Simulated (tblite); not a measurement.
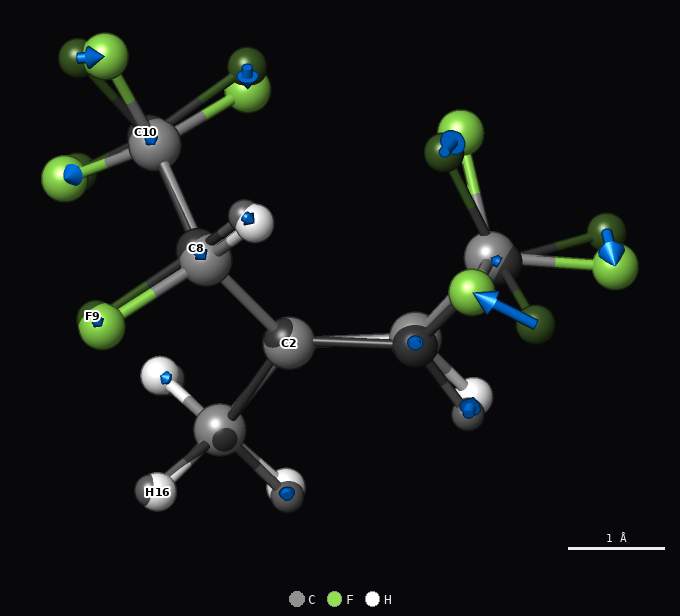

A relaxation of C6H5F7. The starting structure is drawn faded, the final one solid; blue arrows show the displacements, at their true length. The two geometries are superimposed by the best rigid fit.

The picture is a ball-and-stick view, seen at a tilt.

Computed with GFN2-xTB geometry optimisation, gas phase (tblite). 

Question: Describe the change and its energy.

Answer: Over 124 geometry steps the energy falls by 16.7 kJ/mol. The largest move after the best rigid fit is that of an F atom, 0.76 Å. By element the largest moves are F 0.76 Å, H 0.28 Å, C 0.16 Å. Near-neighbour distances that change, for instance: C–C 1.366 → 1.330 Å, C–C 1.532 → 1.513 Å, C–F 1.354 → 1.335 Å, C–H 1.105 → 1.089 Å. Among the angles between lasting bonds that change: C–C–C 129.3° → 125.2°, C–C–C 114.1° → 110.7°, C–C–C 120.0° → 122.7°. Among other motions, groups turn about C–C by about 35°. The run took 1 s on 1 thread of Arm Neoverse V1, with other jobs on the host.
